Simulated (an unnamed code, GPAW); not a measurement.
# Geometry or basis: what sets the conductance of a Rh chain with two B atoms in line, part 2 of 4

Aim: the conductance of a Rh chain with two B atoms in line after relaxation, and whether geometry, basis or functional moves it most.

GPAW 26.7.0 and the unnamed code; unnamed-code plane waves; relaxation of the junction with the lead ends held; PAW set soft_1 (the session's first sound run).

So far. Step 2 (Relaxation): The relaxation lowered the energy of the cell by 1.21 eV.

### Step 3. Plane-wave reference (PBE)

Plane waves give the reference curve, free of the bias of atom-centred orbitals.

This step: unnamed-code plane waves; Landauer transmission by layers, zero bias; PAW set soft_1 (unnamed code).

input.yaml

```yaml
crystal:
  lattice:
    - [9.0, 0.0, 0.0]
    - [0.0, 9.0, 0.0]
    - [0.0, 0.0, 39.8568]
  atoms:
    - { symbol: Rh, position: [0.5, 0.5, 0.0288532948] }
    - { symbol: Rh, position: [0.5, 0.5, 0.0865598844] }
    - { symbol: Rh, position: [0.5, 0.5, 0.144266474] }
    - { symbol: Rh, position: [0.5, 0.5, 0.2019730636] }
    - { symbol: Rh, position: [0.5, 0.5, 0.2596796532] }
    - { symbol: Rh, position: [0.5, 0.5, 0.3173862427] }
    - { symbol: Rh, position: [0.489271527, 0.4695627846, 0.3745994414] }
    - { symbol: Rh, position: [0.5287998372, 0.5807889231, 0.4359951008] }
    - { symbol: B, position: [0.5043934125, 0.5127168774, 0.4783807747] }
    - { symbol: B, position: [0.495454117, 0.487535524, 0.5222441223] }
    - { symbol: Rh, position: [0.4709148402, 0.4187488747, 0.5645933992] }
    - { symbol: Rh, position: [0.5119936122, 0.5313026919, 0.625424359] }
    - { symbol: Rh, position: [0.5, 0.5, 0.6826137573] }
    - { symbol: Rh, position: [0.5, 0.5, 0.7403203468] }
    - { symbol: Rh, position: [0.5, 0.5, 0.7980269364] }
    - { symbol: Rh, position: [0.5, 0.5, 0.855733526] }
    - { symbol: Rh, position: [0.5, 0.5, 0.9134401156] }
    - { symbol: Rh, position: [0.5, 0.5, 0.9711467052] }
kpoints:
  mp_grid: { grid: [1, 1, 2] }
hamiltonian:
  xc: pbe
  pseudopotentials: { kind: paw, paw: { folder: soft_1 } }
scf:
  occupations: { method: fermi_dirac, width: 0.1 }
output:
  transmission:
    leads: [[0, 1]]
    e_range: [-2, 2]
    de: 0.025
    kmesh: [1, 1]
    reduced_basis: true
  write_potential: true
  write_density: true
  volumetric_format: npy
  elf: true
```

On the command line:

```sh
> dft run input.yaml --threads 4 --pin off --max-ram 8192MiB --backend cpu --events-out ev --progress --plain --runs-dir out
```

Numbers of over 12 decimals in the logs are rounded to 6 here.

Output:

```text
[...]
Crystal: 18 atoms, lattice volume = 3228.401 Å³
Basis set: ecut = 420 eV, 63001 PW (Γ)
Bands: 167, of which v1, the nominal top of the filled ones, is band 139 counted from 1 (138 counted from 0)
Symmetry: 1 space group operations
[...]
k-points: 2
[...]
SCF iter   1: F=—  HF=-102709.065491 eV  |F-HF|=—  |Δ(HF+E_count)|=         —  Δρ=2.75e-2  dr2=2.50e1  ethr=3.10e-3  ⟨swp⟩=6.5  Hψ=1282  notcnv=0
[...]
SCF iter  13: F=-102704.169477 eV  HF=-102704.169477 eV  |F-HF|=5.62e-9  |Δ(HF+E_count)|=   2.46e-8  Δρ=4.49e-7  dr2=6.49e-9  ethr=3.60e-11  ⟨swp⟩=15.0  Hψ=850  notcnv=0
SCF 1 converged in 13 iterations: F = -102704.169477 eV  dr2 = 6.49e-9
[...]
transmission: 50 of 300 steps passed
transmission: 100 of 300 steps passed
[...]
transmission: 300 of 300 steps passed
WARN: The output density's exchange-correlation potential varies sharply where the density is thin. Do not read a vacuum level from v_tot or v_xc, or from such a field of the output density. On a cell that repeats whose density bears no net charge and no dipole along the vacuum's axis use v_es (v_loc + v_h of the components); under efield.dipole_correction with no amplitude use v_es + v_field, which holds any externa [...]
SCF converged after 13 iterations
Free energy (F): -102704.169477 eV
[...]
Internal energy: -102702.595774 eV  (E = F + TS)
E sigma→0 (E₀):  -102703.382626 eV
Entropy (-TS):   -1.573703 eV (-87.428 meV/atom)
Fermi energy:    -3.261023 eV
[...]
--- Band table (eV) ---
  k-point 0: bands = [... 135 lower, -3.4017, -3.3877, -3.3634, -3.3629, -3.2865, -3.2389, -3.1924, -3.1339, ... 24 higher]
  k-point 1: bands = [... 135 lower, -3.4163, -3.3978, -3.3638, -3.3627, -3.3623, -3.2334, -3.2128, -3.0573, ... 24 higher]
--- Transmission ---
  basis      : 717 plane waves across, 50 finite elements along
  points     : 1, standing for a mesh of 1 x 1
  filling    : by the input's occupations and mesh, since the crystals that have channels conduct as metals do. If one of these is a semiconductor, that mesh has misplaced its level
  energies   : 161 from -2.000000 to 2.000000 eV about the Fermi level, 0.025000 eV apart; the leads are filled to 0.000000 eV, and channels, transmission and decay are at 0.000000 eV
  crystal 0  : Rh1, at the sites [0, 1], period 2.3000 Å, over 27.60 Å; its Hamiltonian steps by up to 13.4 meV
    offset         : up to 0.0000 Å between an atom of the period and one for which it stands
    filled         : 66.5 meV over the level at which it is neutral
    channels       : 4.000000e0 a spin
    conductance    : 3.8968e14 S/m² at 300 K; may be off by some 0.0 % by where its bands' edges are placed, 14.6 % from the distance to neutral
  junction   : crystal 0 to crystal 0, 0.70 to 38.25 Å
    transmission   : 9.983682e-1 a spin
    error estimate : 1.059609e-4 a spin from the reduction of the transverse basis, at the most 4.987369e-3 at -1.875000 eV
    conductance    : 9.5397e13 S/m² at 300 K (9.5372e13 on every other energy)
    error estimate : 0.0 % from the energy spacing and 0.0 % from band edges of the leads and from resonances (wavevectors taken as independent; lower de), 0.0 % from the reduction of the transverse basis, 0.5 % from the steps of its leads' Hamiltonians or their offsets (lay more layers), 1.4 % from the distance to neutral
    resistance     : 7.9163e-3 Ω µm² beyond half of each lead's own
```

The job ended after 1.9 min (4 threads of Intel Xeon Platinum 8488C (Sapphire Rapids), shared host; peak memory 5 GiB; 5.3 min of CPU time).

In the SCF lines HF is the Harris–Foulkes energy and dr2 the Hartree energy of the density residual, in eV; the loop may stop once dr2 is under the threshold and the program's other checks hold. Hψ counts applications of the Hamiltonian.

Numbers from this step:

- free energy: -102704.1695 eV
- lead level: 0 eV from the Fermi level
- transmission at the Fermi level (one spin): 0.9984
- open channels of the lead at the Fermi level (one spin): 4
- step of the potential along the lead: 13.4 meV
- offset of the lead: 0 Å
- filling of the lead less its bulk value, in size: 66.5 meV
- conductance: 0.9973 G₀

One spin. Transmission, zone mean against energy, zero at the Fermi level:

```csv
energy (eV),"transmission, zone mean"
-2.0000,0.940
-1.9250,1.40
-1.8500,0.903
-1.7500,0.427
-1.5000,0.226
-1.2500,0.256
-1.0000,0.225
-0.7500,0.221
-0.5000,0.627
-0.3250,1.09
-0.2500,1.08
0.0000,0.998
0.2500,0.950
0.5000,0.907
0.7500,0.920
1.0000,1.02
1.0750,1.05
1.2500,0.00708
1.5000,0.183
1.7500,0.221
2.0000,0.235
```

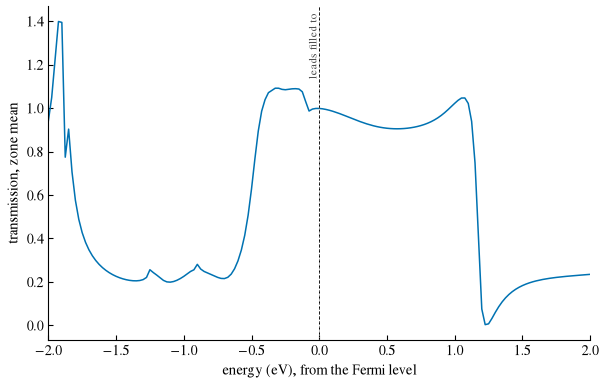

Transmission, zone mean, plotted against energy.

One spin. Table of open channels, zone mean by energy, zero at the Fermi level:

```csv
energy (eV),"open channels, zone mean"
-2.000,3
-1.500,3
-1.000,5
-0.500,6
0.000,4
0.500,4
1.000,3
1.500,1
2.000,1
```

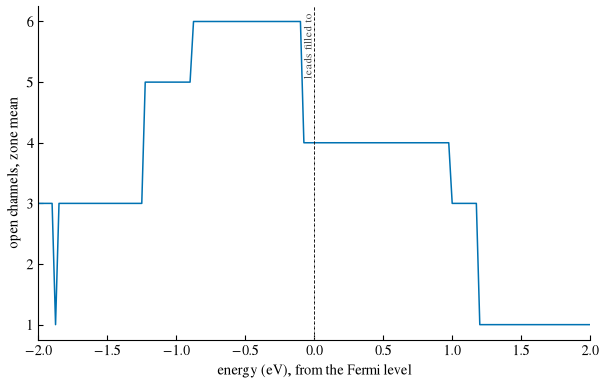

Open channels, zone mean, plotted against energy.

Crystal 0, spin -, k parallel (0, 0); distinct values, listed up to 1.5 1/Å. Table of Im kz of the slowest decaying states by energy, zero at the Fermi level:

```csv
energy (eV),decay 1 (Å⁻¹),decay 2 (Å⁻¹),decay 3 (Å⁻¹),decay 4 (Å⁻¹)
-2.000,0.595,0.688,0.689,1.31
-1.500,0.417,0.418,0.441,1.26
-1.000,0.188,1.21,1.25,1.36
-0.500,1.15,1.20,1.31,1.44
0.000,0.219,0.219,1.10,1.14
0.500,0.535,0.535,1.04,1.08
1.000,0.0555,0.685,0.685,0.981
1.500,0.133,0.133,0.279,0.784
2.000,0.181,0.181,0.382,0.856
```

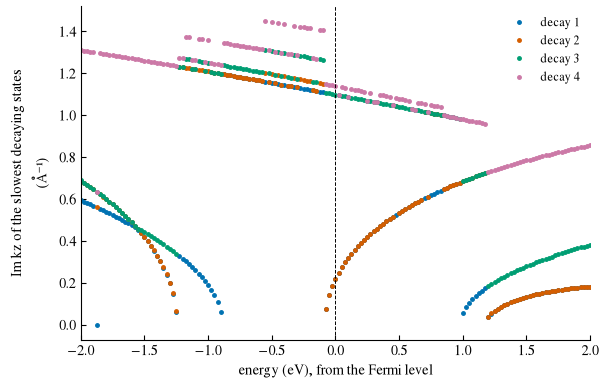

Im kz of the slowest decaying states against energy.

Crystal 0, spin -, k parallel (0, 0). The Re kz of states that move upwards by energy, zero at the Fermi level:

```csv
energy (eV),channel 1 (Å⁻¹),channel 2 (Å⁻¹),channel 3 (Å⁻¹),channel 4 (Å⁻¹),channel 5 (Å⁻¹),channel 6 (Å⁻¹)
-2.0000,-0.720,-0.720,0.678,-,-,-
-1.7500,-0.668,-0.668,0.709,-,-,-
-1.5000,-0.618,-0.618,0.741,-,-,-
-1.2500,-0.570,-0.570,0.773,-,-,-
-1.0000,-0.523,-0.522,0.432,0.433,0.807,-
-0.7500,-0.476,-0.476,0.210,0.640,0.641,0.843
-0.5000,-0.430,-0.430,0.350,0.829,0.830,0.882
-0.2500,-0.384,-0.383,0.447,0.924,1.04,1.04
0.0000,-0.337,-0.336,0.524,0.971,-,-
0.2500,-0.288,-0.288,0.590,1.03,-,-
0.5000,-0.237,-0.236,0.646,1.09,-,-
0.7500,-0.181,-0.180,0.696,1.18,-,-
1.0000,-0.112,-0.111,0.740,-,-,-
1.2500,0.779,-,-,-,-,-
1.5000,0.815,-,-,-,-,-
1.7500,0.849,-,-,-,-,-
2.0000,0.880,-,-,-,-,-
```

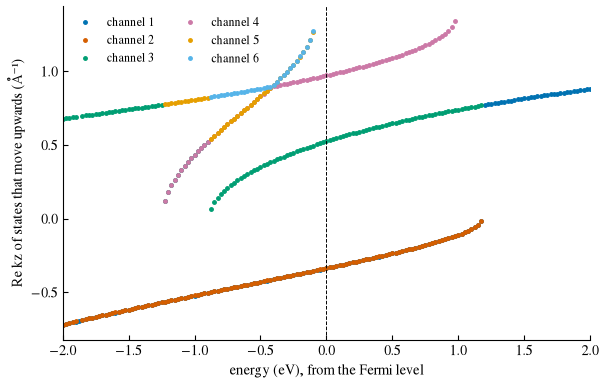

Re kz of states that move upwards against energy.

The electrostatic potential energy of an electron (with the applied field's), less the Fermi level, planar mean oscillates, so the rows of the table below give means over windows of 2.21 Å about each position, cut where the curve ends. Its first 14 maxima inside the range that stand out by 2 % of the span (Å: eV): 2.4: 4.88, 4.6: 4.89, 6.9: 4.88, 9.2: 4.87, 11.5: 4.86, 13.7: 4.77, 16.1: 4.62, 18.5: 4.49, 19.9: 4.62, 21.6: 4.49, 23.8: 4.61, 26.1: 4.77, 28.3: 4.86, 30.7: 4.86. Its first 14 minima: 1.2: 3.07, 3.4: 3.07, 5.8: 3.06, 8.1: 3.06, 10.3: 3.05, 12.7: 3.00, 14.9: 2.87, 17.4: 2.85, 19.0: 3.94, 20.8: 3.94, 22.6: 2.86, 24.9: 2.87, 27.2: 3.00, 29.5: 3.05.

The electrostatic potential energy of an electron (with the applied field's), less the Fermi level, planar mean by z; means over each step:

```csv
z (Å),"electrostatic potential energy of an electron (with the applied field's), less the Fermi level, planar mean (eV)"
1.10,3.95
3.31,3.95
5.53,3.95
7.73,3.95
9.95,3.95
12.16,3.92
14.37,3.83
16.57,3.83
18.79,4.13
21.00,4.19
23.21,3.79
25.41,3.81
27.62,3.91
29.84,3.94
32.04,3.94
34.25,3.95
36.46,3.95
38.67,3.92
```

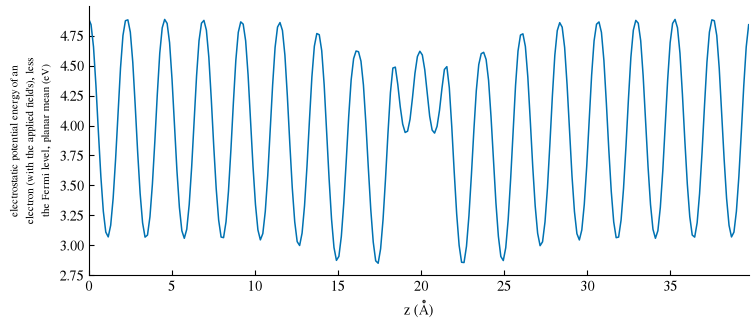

Electrostatic potential energy of an electron (with the applied field's), less the Fermi level, planar mean against z.

The valence density, planar mean oscillates, so the rows of the table below give means over windows of 2.36 Å about each position, cut where the curve ends. Its first 14 maxima inside the range that stand out by 2 % of the span (Å: e/Å³): 1.2: 0.199, 3.4: 0.197, 5.8: 0.199, 8.1: 0.196, 10.3: 0.199, 12.7: 0.198, 14.9: 0.198, 17.4: 0.197, 22.4: 0.196, 24.9: 0.198, 27.2: 0.198, 29.5: 0.199, 31.7: 0.196, 34.1: 0.199. Its first 14 minima: 2.4: 0.0222, 4.6: 0.0219, 6.9: 0.0219, 9.2: 0.0220, 11.5: 0.0222, 13.7: 0.0230, 16.1: 0.0159, 19.9: 0.0194, 23.8: 0.0163, 26.1: 0.0230, 28.3: 0.0222, 30.7: 0.0220, 32.9: 0.0219, 35.3: 0.0219.

Table of valence density, planar mean by z; means over each step:

```csv
z (Å),"valence density, planar mean (e/Å³)"
1.18,0.0895
3.54,0.0895
5.90,0.0896
8.26,0.0896
10.62,0.0898
12.98,0.0901
15.34,0.0875
17.70,0.0922
20.06,0.0216
22.42,0.0916
24.78,0.0887
27.14,0.0896
29.50,0.0895
31.86,0.0895
34.22,0.0896
36.58,0.0896
38.94,0.103
```

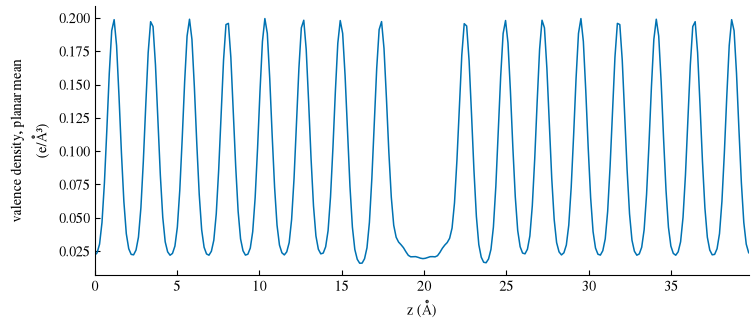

Valence density, planar mean, plotted against z.

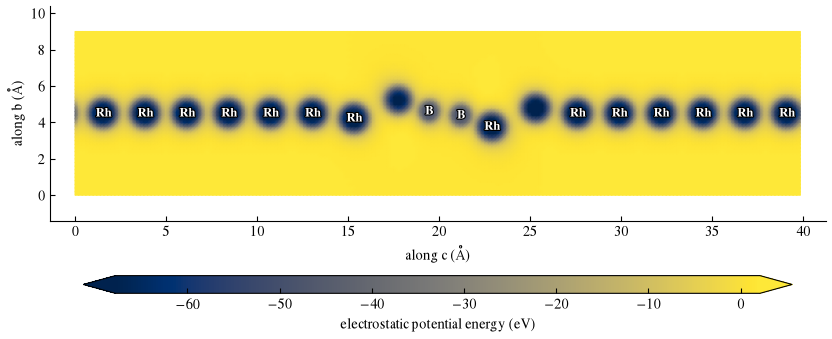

Electrostatic potential energy in the cb plane at fractional x = 0.489, with atoms of Rh and B within 0.2 Å of it. With pseudopotentials it is smooth inside the atoms' cores, unlike the true potential.

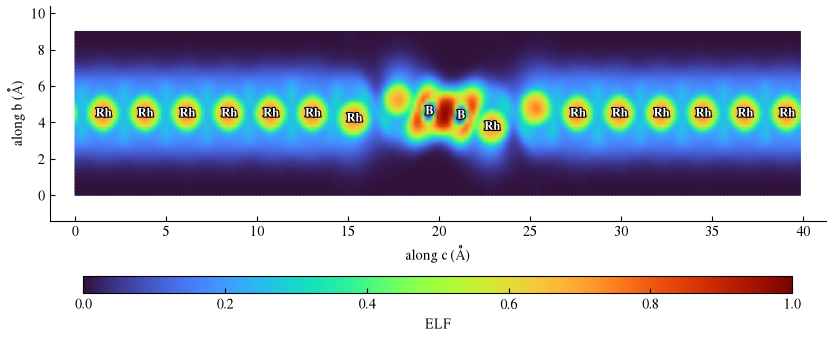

ELF in the cb plane at fractional x = 0.489, with atoms of Rh and B within 0.2 Å of it. It is the smooth field of the valence electrons, not physical close to the nuclei.

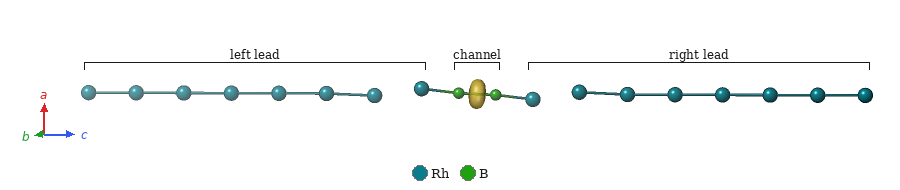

Surface of ELF = 0.85.

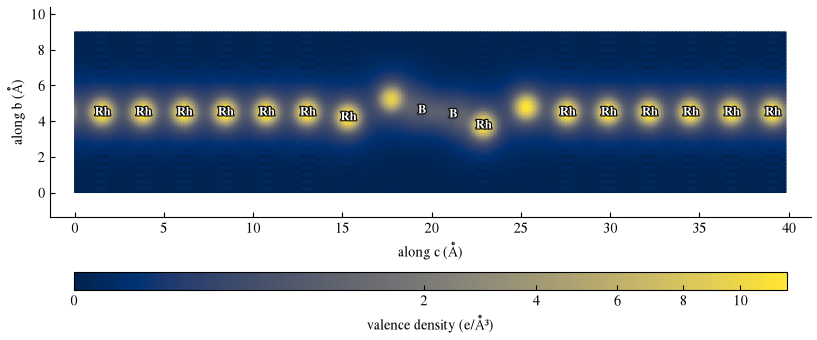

Valence density in the cb plane at fractional x = 0.489, with atoms of Rh and B within 0.2 Å of it. It is the smooth field of the valence electrons, not physical close to the nuclei. The colour scale is stretched toward low values.

T at the Fermi level is 0.998 of 4 open channels a spin.

(Part 2 of 4 ends here.)

[Logs are printed without paths, hosts, clocks, repeated set-up lines and the standing remarks that a program may print on its own settings, such as how far it seeks lower states.]

[Hosts, paths, dates, database ids (printed as entryN), source tags and the programs' standing remarks are cut or masked in the printed files.]
